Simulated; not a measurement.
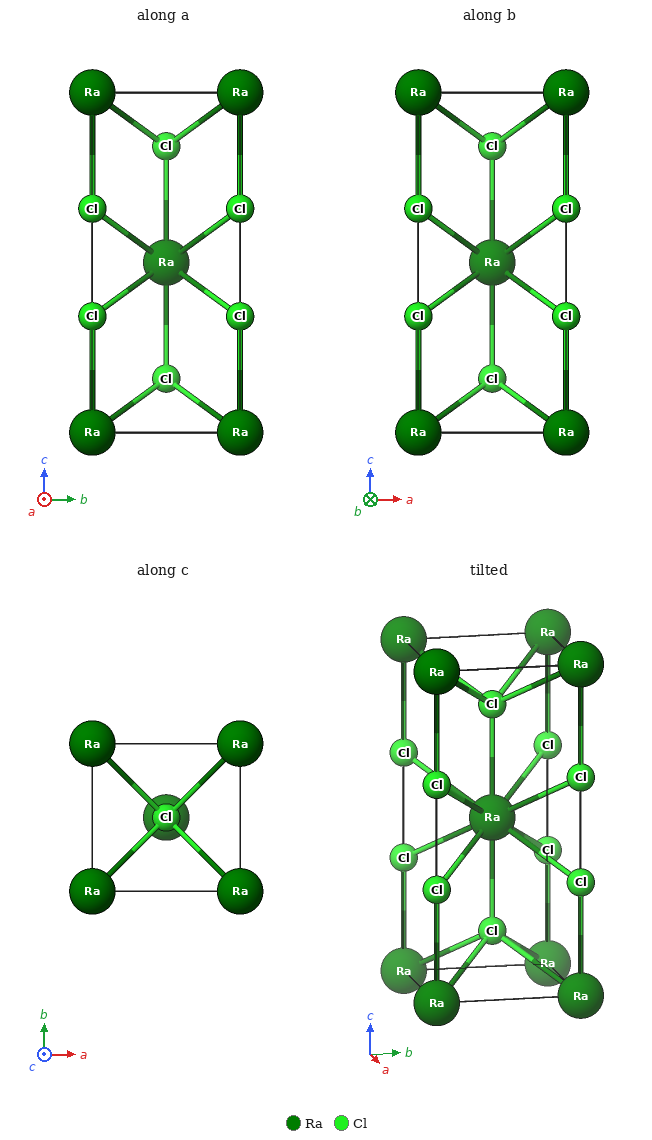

We look at a ball-and-stick model of the crystal along the a axis, along the b axis, along the c axis and slightly off an axis. The parallelepiped is the conventional unit cell.

Lattice parameters: a = 4.293 Å, b = 4.293 Å, c = 9.878 Å, α = 90.00°, β = 90.00°, γ = 90.00°. Put a along x and b in the xy plane.

**Transcribe the picture into a POSCAR file, with free fractional coordinates to two decimals.**

```
Ra Cl
1.0
     4.293    0.000    0.000
     0.000    4.293    0.000
     0.000    0.000    9.878
Ra Cl
2 4
Direct
  0.00 0.00 0.00
  0.50 0.50 0.50
  0.00 0.00 0.34
  0.50 0.50 0.16
  0.50 0.50 0.84
  0.00 0.00 0.66
```

Its origin is a structure type filled with these elements by a generator (whether the compound takes this form wasn't checked). Earlier steps of the study may have refined or changed the cell and positions. It was set up as input for a calculation with the program.

Run time: a run of the HSE06 single point behind this (3 atoms in its input) was stopped at its time limit after 13 min of wall time on 2 threads of Arm Neoverse V1, with a peak memory of 2.1 GiB. The host was shared with other jobs. The program was a development build.
